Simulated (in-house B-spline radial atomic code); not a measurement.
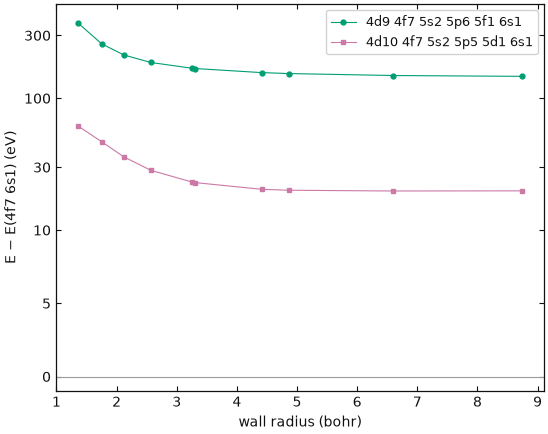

The europium ion Eu⁺ in the configuration [Xe] 4f7 6s1 (high spin). It is put inside a hard spherical wall of varying radius. Computed with an in-house B-spline radial code: non-relativistic r2SCAN, spin-polarised, spherical fractional occupations, point nucleus, hard spherical wall, basis-set limit. The plot shows the energy of other fillings against the starting one at the same radius, on a scale that is linear within ±10 eV and logarithmic beyond.

Question: Which of the fillings is lower at each radius?

Answer: Against 4f7 6s1: 4d9 4f7 5s2 5p6 5f1 6s1 lies 146.7 eV above it at 8.74 bohr and never crosses it, ending at 372.1 eV at 1.36 bohr; 4d10 4f7 5s2 5p5 5d1 6s1 lies 19.9 eV above it at 8.74 bohr and never crosses it, ending at 61.6 eV at 1.36 bohr. At the tightest wall the lowest of the fillings run is 4f7 6s1; others weren't tried.

Run times: 30 timed runs behind this needed 0.14 to 0.2 s of wall time each (median 0.17 s), on one thread (processor not recorded).
